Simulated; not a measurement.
# MoRu5: one candidate of a structure search, part 4 of 4

Where does this trial cell of MoRu5 go when cell and atoms are let free?

DFT PBE, scalar-relativistic, plane waves, PAW. The steps go on from the part before.

## (5) Final relaxation

The end of the coarse run is made exact in the group found at a tolerance of 0.06 Å and reduced to its primitive cell.

input.yaml

```yaml
crystal:
  lattice:
    - [2.7172682952, 0.0, 0.0]
    - [-1.3586341476, 2.3532233725, 0.0]
    - [0.0, 0.0, 13.3046613242]
  atoms:
    - { symbol: Mo, position: [0.0, 0.0, 0.5] }
    - { symbol: Ru, position: [0.6666666667, 0.3333333333, 0.6704433258] }
    - { symbol: Ru, position: [0.3333333333, 0.6666666667, 0.3295566742] }
    - { symbol: Ru, position: [0.6666666667, 0.3333333333, 0.1632768263] }
    - { symbol: Ru, position: [0.0, 0.0, 0.0] }
    - { symbol: Ru, position: [0.3333333333, 0.6666666667, 0.8367231737] }
basis:
  ecutwfc: 420
kpoints:
  mp_grid: { grid: [18, 18, 4] }
hamiltonian:
  xc: pbe
scf:
  occupations: { method: gaussian, width: 0.1 }
output:
  forces: true
  stress: true
  eigenvalues: true
  write_density: true
  write_potential: true
  elf: true
  volumetric_format: npy
relax:
  adjacent_minimum: "off"
  f_tol: 0.01
  max_steps: 80
  cell: { stress_tol: 0.05 }
```

Run with:

```
> dft run input.yaml --threads 1 --pin off --max-ram 2560MiB --backend cpu --events-out ev --progress --plain --runs-dir out
```

Standard output:

```text
Warning: RAYON_NUM_THREADS=1 ignored (pool sized by the plan → 1); use --threads N
[... 9 set-up lines as earlier in the session ...]
Crystal: 6 atoms, lattice volume = 85.075 Å³
Basis set: ecut = 420 eV, 1671 PW (Γ), exchange–correlation on 40×40×180 points (8 copies of the dense FFT grid, shifted against one another)
Bands: 57, of which v1, the nominal top of the filled ones, is band 47 counted from 1 (46 counted from 0)
[... 2 set-up lines as earlier in the session ...]
k-points: 138 of 1296
[... 8 set-up lines as earlier in the session ...]
SCF iter   1: F=—  HF=-34348.735192 eV  |F-HF|=—  |Δ(HF+E_count)|=         —  Δρ=1.61e-2  dr2=3.27e0  ethr=1.77e-3  ⟨swp⟩=4.9  Hψ=23934  notcnv=0
preconditioner: auto → Kerker (q_TF=auto, 2.774 Å⁻¹)  [metal: Δε(μ)=0.004 eV  Ē_g=4.767 eV  σ=0.100 eV  W_gap=0.02  n_scr=28 (ndim 8)  ℏωp=27.3 eV  f_vac=0.000  D(μ)=7.28/eV (n_scr^D=94)]
SCF iter   2: F=—  HF=-34348.706975 eV  |F-HF|=—  |Δ(HF+E_count)|=   2.82e-2  Δρ=8.13e-3  dr2=1.12e0  ethr=1.77e-3  ⟨swp⟩=1.0  Hψ=9108  notcnv=0
SCF iter   3: F=—  HF=-34348.689609 eV  |F-HF|=—  |Δ(HF+E_count)|=   1.74e-2  Δρ=1.27e-3  dr2=2.69e-2  ethr=1.19e-3  ⟨swp⟩=1.0  Hψ=7588  notcnv=0
SCF iter   4: F=—  HF=-34348.688703 eV  |F-HF|=—  |Δ(HF+E_count)|=   9.07e-4  Δρ=3.12e-4  dr2=3.89e-4  ethr=2.86e-5  ⟨swp⟩=1.0  Hψ=7594  notcnv=0
SCF iter   5: F=—  HF=-34348.688698 eV  |F-HF|=—  |Δ(HF+E_count)|=   4.55e-6  Δρ=8.32e-5  dr2=8.14e-6  ethr=4.13e-7  ⟨swp⟩=2.0  Hψ=10547  notcnv=0
SCF iter   6: F=—  HF=-34348.688716 eV  |F-HF|=—  |Δ(HF+E_count)|=   1.73e-5  Δρ=2.39e-5  dr2=5.04e-7  ethr=8.66e-9  ⟨swp⟩=2.0  Hψ=12874  notcnv=0  defer=2
SCF iter   7: F=-34348.688716 eV  HF=-34348.688716 eV  |F-HF|=2.21e-8  |Δ(HF+E_count)|=   6.64e-8  Δρ=5.32e-6  dr2=3.63e-8  ethr=1.06e-10  ⟨swp⟩=10.4  Hψ=49919  notcnv=0
SCF 1 converged in 7 iterations: F = -34348.688716 eV  dr2 = 3.63e-8
relax step   1: F+E_penalty+E_count = -34348.68871550 eV  Δ(F+E_penalty+E_count) = +0.000e0 eV  max|allowed force component| = 1.767e-1 eV/Å  Δτ_max = 0.0000 Å  P = -0.142 GPa  Ω = 85.075 Å³  (7 SCF iters, dr2 threshold 1.00e-7 eV, accepted)
Crystal: 6 atoms, lattice volume = 84.938 Å³
Basis set: ecut = 420 eV, 1683 PW (Γ), exchange–correlation on 40×40×180 points (8 copies of the dense FFT grid, shifted against one another)
[... 2 set-up lines as earlier in the session ...]
iter 1 solved again at ethr=7.74e-6 eV; its pass at ethr=3.10e-3 eV (dr2=7.28e-3 eV) is discarded
SCF iter   1: F=—  HF=-34348.691447 eV  |F-HF|=—  |Δ(HF+E_count)|=         —  Δρ=1.87e-3  dr2=7.12e-3  ethr=7.74e-6  ⟨swp⟩=1.0  Hψ=29865  notcnv=0
preconditioner: auto → Kerker (q_TF=auto, 2.775 Å⁻¹)  [metal: Δε(μ)=0.001 eV  Ē_g=4.772 eV  σ=0.100 eV  W_gap=0.01  n_scr=28 (ndim 8)  ℏωp=27.3 eV  f_vac=0.000  D(μ)=6.78/eV (n_scr^D=82)]
SCF iter   2: F=—  HF=-34348.691106 eV  |F-HF|=—  |Δ(HF+E_count)|=   3.41e-4  Δρ=1.08e-3  dr2=2.60e-3  ethr=7.57e-6  ⟨swp⟩=1.0  Hψ=7867  notcnv=0
SCF iter   3: F=—  HF=-34348.690902 eV  |F-HF|=—  |Δ(HF+E_count)|=   2.04e-4  Δρ=1.72e-4  dr2=9.21e-5  ethr=2.77e-6  ⟨swp⟩=1.0  Hψ=7876  notcnv=0
SCF iter   4: F=—  HF=-34348.690907 eV  |F-HF|=—  |Δ(HF+E_count)|=   4.84e-6  Δρ=5.97e-5  dr2=7.54e-6  ethr=9.79e-8  ⟨swp⟩=2.6  Hψ=13113  notcnv=0
SCF iter   5: F=—  HF=-34348.690907 eV  |F-HF|=—  |Δ(HF+E_count)|=   3.11e-7  Δρ=2.09e-5  dr2=1.06e-6  ethr=8.03e-9  ⟨swp⟩=2.3  Hψ=11231  notcnv=0
SCF iter   6: F=-34348.690906 eV  HF=-34348.690907 eV  |F-HF|=1.68e-8  |Δ(HF+E_count)|=   7.99e-8  Δρ=4.82e-6  dr2=2.62e-8  ethr=6.38e-10  ⟨swp⟩=7.7  Hψ=48118  notcnv=0
SCF 2 converged in 6 iterations: F = -34348.690906 eV  dr2 = 2.62e-8
relax step   2: F+E_penalty+E_count = -34348.69090650 eV  Δ(F+E_penalty+E_count) = -2.191e-3 eV  max|allowed force component| = 6.446e-2 eV/Å  Δτ_max = 0.0180 Å  P = +0.277 GPa  Ω = 84.938 Å³  energy of the carried Pulay correction = +5.452e-5 eV  (6 SCF iters, dr2 threshold 6.00e-7 eV, accepted)
Crystal: 6 atoms, lattice volume = 85.106 Å³
iter 1 solved again at ethr=2.00e-5 eV; its pass at ethr=3.10e-3 eV (dr2=1.88e-2 eV) is discarded
SCF iter   1: F=—  HF=-34348.692994 eV  |F-HF|=—  |Δ(HF+E_count)|=         —  Δρ=1.57e-3  dr2=1.86e-2  ethr=2.00e-5  ⟨swp⟩=1.0  Hψ=23319  notcnv=0
preconditioner: auto → Kerker (q_TF=auto, 2.774 Å⁻¹)  [metal: Δε(μ)=0.005 eV  Ē_g=4.760 eV  σ=0.100 eV  W_gap=0.03  n_scr=28 (ndim 8)  ℏωp=27.3 eV  f_vac=0.000  D(μ)=6.87/eV (n_scr^D=82)]
SCF iter   2: F=—  HF=-34348.692742 eV  |F-HF|=—  |Δ(HF+E_count)|=   2.52e-4  Δρ=8.66e-4  dr2=6.39e-3  ethr=1.98e-5  ⟨swp⟩=1.0  Hψ=7866  notcnv=0
SCF iter   3: F=—  HF=-34348.692574 eV  |F-HF|=—  |Δ(HF+E_count)|=   1.68e-4  Δρ=1.48e-4  dr2=1.08e-4  ethr=6.80e-6  ⟨swp⟩=1.0  Hψ=7866  notcnv=0
SCF iter   4: F=—  HF=-34348.692588 eV  |F-HF|=—  |Δ(HF+E_count)|=   1.43e-5  Δρ=4.10e-5  dr2=1.40e-5  ethr=1.15e-7  ⟨swp⟩=1.1  Hψ=7897  notcnv=0
SCF iter   5: F=—  HF=-34348.692588 eV  |F-HF|=—  |Δ(HF+E_count)|=   3.74e-7  Δρ=1.61e-5  dr2=1.19e-6  ethr=1.49e-8  ⟨swp⟩=1.0  Hψ=7884  notcnv=0
SCF iter   6: F=-34348.692588 eV  HF=-34348.692588 eV  |F-HF|=3.12e-8  |Δ(HF+E_count)|=   8.28e-8  Δρ=3.35e-6  dr2=3.46e-8  ethr=6.38e-10  ⟨swp⟩=8.2  Hψ=49549  notcnv=0
the search or the solves at the SCF's close seem to have found levels that the self-consistency loop had missed (the run counts 1). By its estimate they hold under 1e-12 electrons; where the run keeps them, the occupations were computed again with them
SCF 3 converged in 6 iterations: F = -34348.692588 eV  dr2 = 3.46e-8
relax step   3: F+E_penalty+E_count = -34348.69258778 eV  Δ(F+E_penalty+E_count) = -1.681e-3 eV  max|allowed force component| = 2.239e-2 eV/Å  Δτ_max = 0.0083 Å  P = -0.291 GPa  Ω = 85.106 Å³  energy of the carried Pulay correction = -1.266e-5 eV  (6 SCF iters, dr2 threshold 6.00e-7 eV, accepted)
Crystal: 6 atoms, lattice volume = 85.007 Å³
iter 1 solved again at ethr=3.78e-6 eV; its pass at ethr=3.10e-3 eV (dr2=3.55e-3 eV) is discarded
SCF iter   1: F=—  HF=-34348.692890 eV  |F-HF|=—  |Δ(HF+E_count)|=         —  Δρ=6.03e-4  dr2=3.52e-3  ethr=3.78e-6  ⟨swp⟩=1.0  Hψ=22837  notcnv=0
preconditioner: auto → Kerker (q_TF=auto, 2.774 Å⁻¹)  [metal: Δε(μ)=0.001 eV  Ē_g=4.765 eV  σ=0.100 eV  W_gap=0.00  n_scr=28 (ndim 8)  ℏωp=27.3 eV  f_vac=0.000  D(μ)=6.84/eV (n_scr^D=82)]
SCF iter   2: F=—  HF=-34348.692850 eV  |F-HF|=—  |Δ(HF+E_count)|=   4.00e-5  Δρ=3.26e-4  dr2=1.21e-3  ethr=3.74e-6  ⟨swp⟩=1.0  Hψ=7866  notcnv=0
SCF iter   3: F=—  HF=-34348.692823 eV  |F-HF|=—  |Δ(HF+E_count)|=   2.70e-5  Δρ=5.61e-5  dr2=1.89e-5  ethr=1.29e-6  ⟨swp⟩=1.0  Hψ=7866  notcnv=0
SCF iter   4: F=—  HF=-34348.692838 eV  |F-HF|=—  |Δ(HF+E_count)|=   1.50e-5  Δρ=1.58e-5  dr2=2.25e-6  ethr=2.01e-8  ⟨swp⟩=1.1  Hψ=7898  notcnv=0
iter 5 did not close the SCF: its close was put off for the readings that it lacked (scf_convergence_deferred on its scf_iter line)
SCF iter   5: F=-34348.692838 eV  HF=-34348.692838 eV  |F-HF|=1.01e-7  |Δ(HF+E_count)|=   9.30e-8  Δρ=5.72e-6  dr2=1.12e-7  ethr=2.40e-9  ⟨swp⟩=2.0  Hψ=8911  notcnv=0
SCF iter   6: F=-34348.692838 eV  HF=-34348.692838 eV  |F-HF|=3.28e-9  |Δ(HF+E_count)|=   6.29e-9  Δρ=1.18e-6  dr2=3.84e-9  ethr=1.19e-10  ⟨swp⟩=6.0  Hψ=45197  notcnv=0
SCF 4 converged in 6 iterations: F = -34348.692838 eV  dr2 = 3.84e-9
relax step   4: F+E_penalty+E_count = -34348.69283766 eV  Δ(F+E_penalty+E_count) = -2.499e-4 eV  max|allowed force component| = 3.310e-3 eV/Å  Δτ_max = 0.0025 Å  P = +0.045 GPa  Ω = 85.007 Å³  energy of the carried Pulay correction = +2.688e-5 eV  (6 SCF iters, dr2 threshold 6.00e-7 eV, accepted)
Crystal: 6 atoms, lattice volume = 85.021 Å³
iter 1 solved again at ethr=4.36e-8 eV; its pass at ethr=3.10e-3 eV (dr2=4.10e-5 eV) is discarded
SCF iter   1: F=—  HF=-34348.692819 eV  |F-HF|=—  |Δ(HF+E_count)|=         —  Δρ=6.45e-5  dr2=4.10e-5  ethr=4.36e-8  ⟨swp⟩=1.9  Hψ=27704  notcnv=0
preconditioner: auto → Kerker (q_TF=auto, 2.774 Å⁻¹)  [metal: Δε(μ)=0.002 eV  Ē_g=4.764 eV  σ=0.100 eV  W_gap=0.01  n_scr=28 (ndim 8)  ℏωp=27.3 eV  f_vac=0.000  D(μ)=6.85/eV (n_scr^D=82)]
SCF iter   2: F=—  HF=-34348.692842 eV  |F-HF|=—  |Δ(HF+E_count)|=   2.39e-5  Δρ=3.46e-5  dr2=1.41e-5  ethr=4.36e-8  ⟨swp⟩=1.0  Hψ=7866  notcnv=0
SCF iter   3: F=—  HF=-34348.692837 eV  |F-HF|=—  |Δ(HF+E_count)|=   5.44e-6  Δρ=8.06e-6  dr2=1.75e-7  ethr=1.50e-8  ⟨swp⟩=1.0  Hψ=7866  notcnv=0
SCF iter   4: F=—  HF=-34348.692837 eV  |F-HF|=—  |Δ(HF+E_count)|=   4.43e-8  Δρ=2.53e-6  dr2=3.53e-8  ethr=1.86e-10  ⟨swp⟩=1.9  Hψ=9759  notcnv=0
iter 5 did not close the SCF: its close was put off for the readings that it lacked (scf_convergence_deferred on its scf_iter line)
SCF iter   5: F=-34348.692837 eV  HF=-34348.692837 eV  |F-HF|=7.86e-10  |Δ(HF+E_count)|=   2.39e-9  Δρ=9.75e-7  dr2=1.04e-9  ethr=3.76e-11  ⟨swp⟩=2.0  Hψ=10360  notcnv=0
SCF iter   6: F=-34348.692837 eV  HF=-34348.692837 eV  |F-HF|=2.91e-11  |Δ(HF+E_count)|=  2.11e-10  Δρ=2.70e-7  dr2=5.19e-11  ethr=1.10e-12  ⟨swp⟩=4.1  Hψ=40234  notcnv=0
SCF 5 converged in 6 iterations: F = -34348.692837 eV  dr2 = 5.19e-11
relax step   5: F+E_penalty+E_count = -34348.69283701 eV  Δ(F+E_penalty+E_count) = +6.580e-7 eV  max|allowed force component| = 8.014e-4 eV/Å  Δτ_max = 0.0003 Å  P = -0.002 GPa  Ω = 85.021 Å³  energy of the carried Pulay correction = +2.149e-5 eV  (6 SCF iters, accepted)
[... 1 set-up line as earlier in the session ...]
iter 1 solved again at ethr=6.15e-8 eV; its pass at ethr=3.10e-3 eV (dr2=5.79e-5 eV) is discarded
SCF iter   1: F=—  HF=-34348.692797 eV  |F-HF|=—  |Δ(HF+E_count)|=         —  Δρ=1.63e-5  dr2=1.72e-8  ethr=6.15e-8  ⟨swp⟩=3.0  Hψ=46496  notcnv=0
SCF iter   2: F=—  HF=-34348.692817 eV  |F-HF|=—  |Δ(HF+E_count)|=   2.04e-5  Δρ=8.09e-6  dr2=3.71e-9  ethr=1.83e-11  ⟨swp⟩=2.8  Hψ=15360  notcnv=0
SCF iter   3: F=—  HF=-34348.692817 eV  |F-HF|=—  |Δ(HF+E_count)|=   6.60e-8  Δρ=1.24e-6  dr2=1.43e-10  ethr=3.94e-12  ⟨swp⟩=2.7  Hψ=14604  notcnv=0
iter 4 did not close the SCF: its close was put off for the readings that it lacked (scf_convergence_deferred on its scf_iter line)
SCF iter   4: F=-34348.692817 eV  HF=-34348.692817 eV  |F-HF|=5.09e-11  |Δ(HF+E_count)|=   1.52e-9  Δρ=2.66e-7  dr2=1.42e-11  ethr=1.00e-12  ⟨swp⟩=1.0  Hψ=7866  notcnv=0
iter 5 did not close the SCF: its close was put off for the readings that it lacked (scf_convergence_deferred on its scf_iter line)
SCF iter   5: F=-34348.692817 eV  HF=-34348.692817 eV  |F-HF|=0.00e0  |Δ(HF+E_count)|=  5.09e-11  Δρ=2.47e-8  dr2=1.87e-13  ethr=1.00e-12  ⟨swp⟩=1.0  Hψ=7866  notcnv=0
iter 6 did not close the SCF: its close was put off for the readings that it lacked (scf_convergence_deferred on its scf_iter line)
SCF iter   6: F=-34348.692817 eV  HF=-34348.692817 eV  |F-HF|=0.00e0  |Δ(HF+E_count)|=    0.00e0  Δρ=5.04e-9  dr2=2.29e-14  ethr=1.00e-12  ⟨swp⟩=1.0  Hψ=7866  notcnv=0
iter 7 did not close the SCF: its close was put off for the readings that it lacked (scf_convergence_deferred on its scf_iter line)
SCF iter   7: F=-34348.692817 eV  HF=-34348.692817 eV  |F-HF|=7.28e-12  |Δ(HF+E_count)|=    0.00e0  Δρ=1.90e-9  dr2=2.59e-15  ethr=1.00e-12  ⟨swp⟩=1.0  Hψ=7866  notcnv=0
SCF iter   8: F=-34348.692817 eV  HF=-34348.692817 eV  |F-HF|=0.00e0  |Δ(HF+E_count)|=    0.00e0  Δρ=5.06e-10  dr2=4.44e-16  ethr=1.00e-12  ⟨swp⟩=2.0  Hψ=22520  notcnv=0
SCF 6 converged in 8 iterations: F = -34348.692817 eV  dr2 = 4.44e-16
relax step   6: F+E_penalty+E_count = -34348.69281728 eV  Δ(F+E_penalty+E_count) = +1.973e-5 eV  max|allowed force component| = 8.153e-4 eV/Å  Δτ_max = 0.0000 Å  P = -0.001 GPa  Ω = 85.021 Å³  stress off target by 3.89e-3 GPa  SCF on the basis re-selected at this cell (its energy is not comparable with the rows above)  (8 SCF iters)
basis re-selected at this cell: Δ(F+E_penalty+E_count) = +1.973e-5 eV, ΔP = +0.000 GPa vs the last step (what re-selecting the basis moved, of the pressure what is left beyond the Pulay correction that the steps carried, after the strain that the cell walked since its last selection, with what the two solves' SCF thresholds leave and, on support functions, any second-order correction that the steps lacked; it is no measure of the basis error at this ecutwfc). This SCF's stress stands 3.89e-3 GPa from its target on what of the cell is left free (relax.cell.stress_tol is 5.00e-2 GPa) and its largest allowed force component is 8.15e-4 eV/Å (relax.f_tol is 1.00e-2 eV/Å): within both
SCF converged after 8 iterations
Free energy (F): -34348.692817 eV
Harris-Foulkes:  -34348.692817 eV  (|F-HF|=0.00e0)
Internal energy: -34348.658559 eV  (E = F + TS)
E sigma→0 (E₀):  -34348.675688 eV
Entropy (-TS):   -0.034258 eV (-5.710 meV/atom)
Fermi energy:    22.384541 eV
--- Per-component energies (eV) ---
  E_band       = -367.925056
  E_kinetic    = 3010.608392
  E_local      = -7445.591857  (includes V_loc(G=0)·N_el)
  E_nonlocal   = 1858.749869
  E_hartree    = 2442.573768
  E_xc         = -1135.566063
  E_vxc        = -1424.240828  (∫ρ·V_xc dr)
  E_paw        = -20505.098901  (= ΣΔE_a)
  E_vpaw       = -1252.597311  (= ΣTr[D̂ρ^β])
  E_aug_tail   = -0.000857  (compensation charges beyond the density's cutoff)
  E_ewald      = -12574.332911
  E_smearing   = -0.034258  (= −TS)
  E_closure    = 0.000000  (closes the sum)
  Σ components = -34348.692817   (vs F -34348.692817, Δ=0.00e0)
--- Forces (eV/Å), atoms counted from 1 ---
  atom   1  Mo     0.00000000    -0.00000000     0.00000000
  atom   2  Ru     0.00000000     0.00000000     0.00081530
  atom   3  Ru    -0.00000000    -0.00000000    -0.00081530
  atom   4  Ru     0.00000000    -0.00000000     0.00057243
  atom   5  Ru     0.00000000    -0.00000000     0.00000000
  atom   6  Ru    -0.00000000     0.00000000    -0.00057243
  max |Σ_I F_I| component: 2.31e-18 eV/Å
--- Stress (GPa, compression-positive) ---
       -0.000249       0.000000       0.000000
        0.000000      -0.000249      -0.000000
        0.000000      -0.000000      -0.003891
  P = ⅓ Tr σ = -0.0015 GPa (-0.015 kbar)
--- Band table (eV; the first three rows and the last of 138) ---
  k-point 0: bands = ["-50.5437", "-50.4857", "-50.4287", "-50.3167", "-50.3153", "-38.4793", "-20.8903", "-20.6465", "-20.3830", "-20.1277", "-20.1124", "-20.1124", "-20.0678", "-20.0678", "-20.0163", "-20.0163", "-20.0120", "-19.9224", "-19.9224", "-19.9214", "-19.9214", "-12.5980", "-11.7416", "-11.7416", "14.7964", "15.7806", "15.9456", "16.6147", "16.8062", "17.1064", "19.6311", "19.7710", "19.8850", "19.8850", "20.0075", "20.0075", "20.1509", "20.1509", "20.2202", "20.3173", "20.3173", "20.3473", "20.3473", "20.9564", "21.1626", "21.3919", "21.3919", "22.1733", "22.1733", "22.2250", "22.2250", "22.8800", "22.8800", "23.1730", "23.1730", "23.5077", "23.7488"]
  k-point 1: bands = ["-50.5437", "-50.4857", "-50.4287", "-50.3168", "-50.3152", "-38.4793", "-20.8897", "-20.6492", "-20.3780", "-20.1336", "-20.1124", "-20.1124", "-20.0678", "-20.0678", "-20.0163", "-20.0163", "-20.0091", "-19.9225", "-19.9225", "-19.9213", "-19.9213", "-12.5980", "-11.7416", "-11.7416", "14.8617", "15.4502", "16.2925", "16.6195", "16.7698", "17.0841", "19.6467", "19.8244", "19.8907", "19.8907", "20.0188", "20.0188", "20.1199", "20.1309", "20.1309", "20.2839", "20.2839", "20.3813", "20.3813", "20.4674", "21.3851", "21.3851", "21.8658", "22.2053", "22.2053", "22.2766", "22.2766", "22.7328", "22.7328", "23.2135", "23.2135", "23.2732", "23.7908"]
  k-point 2: bands = ["-50.5437", "-50.4857", "-50.4287", "-50.3168", "-50.3152", "-38.4793", "-20.8890", "-20.6518", "-20.3729", "-20.1394", "-20.1124", "-20.1124", "-20.0678", "-20.0678", "-20.0163", "-20.0163", "-20.0064", "-19.9225", "-19.9225", "-19.9212", "-19.9212", "-12.5980", "-11.7416", "-11.7416", "14.9834", "15.2111", "16.5776", "16.6168", "16.6634", "17.0541", "19.7796", "19.8182", "19.8937", "19.8970", "19.8970", "20.0325", "20.0325", "20.1108", "20.1108", "20.2608", "20.2608", "20.3320", "20.4022", "20.4022", "21.3784", "21.3784", "22.2147", "22.2147", "22.4639", "22.4639", "22.4933", "22.4933", "22.6133", "22.7087", "23.2354", "23.2354", "23.8308"]
  k-point 137: bands = ["-50.3701", "-50.3597", "-50.3597", "-50.2111", "-50.2111", "-38.2051", "-20.7103", "-20.6991", "-20.6991", "-20.5975", "-20.5844", "-20.5844", "-20.4744", "-20.4744", "-20.4309", "-20.4057", "-20.2402", "-20.2083", "-20.2083", "-20.1371", "-20.1371", "-12.7550", "-12.7550", "-12.3520", "17.8488", "17.8488", "17.8590", "18.0439", "18.1535", "18.1535", "18.6200", "18.6824", "18.6824", "18.9505", "18.9657", "18.9657", "19.8628", "19.8976", "19.8976", "19.9981", "20.5090", "20.5090", "21.8761", "21.8761", "21.8874", "21.9117", "22.5972", "22.5972", "23.6632", "23.7119", "23.7119", "24.0959", "24.0959", "25.1806", "29.8876", "29.8876", "29.9069"]
--- Relaxed structure (5 steps of the walk, 5 accepted, 1 SCFs on fresh bases) ---
  F+E_penalty+E_count = -34348.69281728 eV   max|allowed force component| = 8.153e-4 eV/Å   (the final SCF, on the basis selected at the relaxed cell)
  cell:  # Å, volume = 85.0206 Å³
    - [2.712539875773667, -6.028771737521902e-33, 2.239451752370442e-19]
    - [-1.3562699378868335, 2.349128441198281, -1.1197258761852183e-19]
    - [1.0965110500891366e-18, 9.321757324136055e-33, 13.342627999396873]
  atoms:
    - { symbol: Mo, position: [5.055566104016494e-34, -6.401026782370057e-35, 0.5] }
    - { symbol: Ru, position: [0.6666666666666666, 0.3333333333333333, 0.6708592831863225] }
    - { symbol: Ru, position: [0.3333333333333333, 0.6666666666666666, 0.3291407168136775] }
    - { symbol: Ru, position: [0.6666666666666666, 0.3333333333333333, 0.16416697178016526] }
    - { symbol: Ru, position: [-1.868806093294923e-33, -7.551932818711836e-35, -4.8215153302733845e-20] }
    - { symbol: Ru, position: [0.3333333333333333, 0.6666666666666666, 0.8358330282198349] }
```

Run time: 3.1 min. Hardware: 1 thread of Intel Xeon Platinum 8259CL at 2.50GHz (Skylake/Cascade Lake), shared host; peak memory 0.77 GiB.

The steps of the relaxation:

| step | energy from step 1 (eV/cell) | largest force component (eV/Å) | pressure (GPa) | volume (Å³) |
| --- | --- | --- | --- | --- |
| 1 | 0.0000 | 0.1767 | -0.14 | 85.07 |
| 2 | -0.0022 | 0.0645 | 0.28 | 84.94 |
| 3 | -0.0039 | 0.0224 | -0.29 | 85.11 |
| 4 | -0.0041 | 0.0033 | 0.04 | 85.01 |
| 5 | -0.0041 | 0.0008 | 0.00 | 85.02 |
| 6 | -0.0041 | 0.0008 | 0.00 | 85.02 |

Step 1 is the start. Step 6 repeats the geometry before it on a plane-wave basis chosen anew for that cell, so its energy need not be comparable with the rows above.

|  | before | after | change |
| --- | --- | --- | --- |
| a (Å) | 2.717 | 2.713 | -0.2 % |
| b (Å) | 2.717 | 2.713 | -0.2 % |
| c (Å) | 13.305 | 13.343 | +0.3 % |
| volume (Å³/atom) | 14.18 | 14.17 | -0.1 % |
| shortest distance (Å) | 2.680 | 2.693 | +0.5 % |
| space group (0.01 Å) | P-3m1 | P-3m1 | same |

Forces and stress were held to the start's 12 operations: a distortion of lower symmetry was not tested.

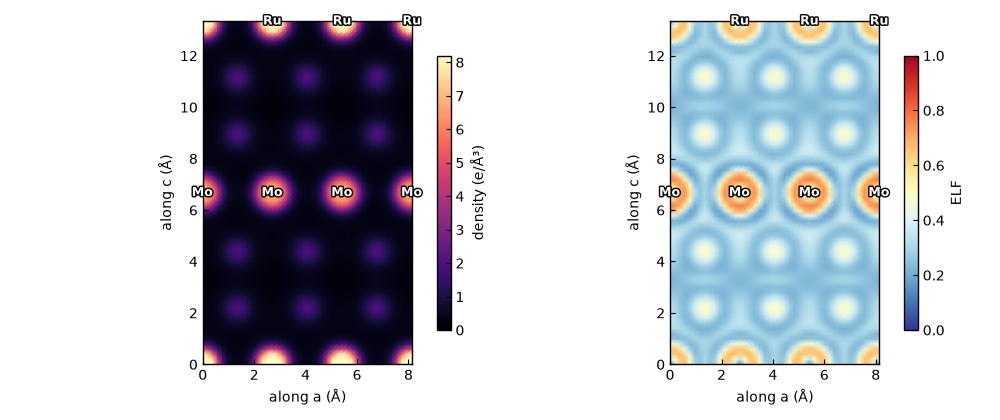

Density (left) and ELF (right) in a lattice plane of the grid's cell (edges 2.71 and 13.34 Å, at 1.000 of the third edge), which holds Mo and Ru. Only atoms in the plane are labelled; the density scale stops at 8.20 e/Å³. Both are smooth fields of the valence electrons: close to the nuclei they are not physical.

## (6) What came out

What follows sums up all 4 parts.

| quantity | value |
| --- | --- |
| symmetry at the end (tolerance 0.05 Å) | space group P-3m1 (No. 164) |
| conventional cell | a = 2.713 Å, b = 2.713 Å, c = 13.343 Å, α = 90.00°, β = 90.00°, γ = 120.00° |
| volume | 14.17 Å³/atom |
| energy over the elements | +0.13 eV/atom |
| gap on the mesh | none (metal) |

**Reading.** The space group P-3m1 (No. 164) is kept, at nearly the size of the first guess. With a positive formation energy it can't be a ground state. No finished test with a distortion of lower symmetry is shown, so the end may be a saddle point. Other magnetic orders were not searched.
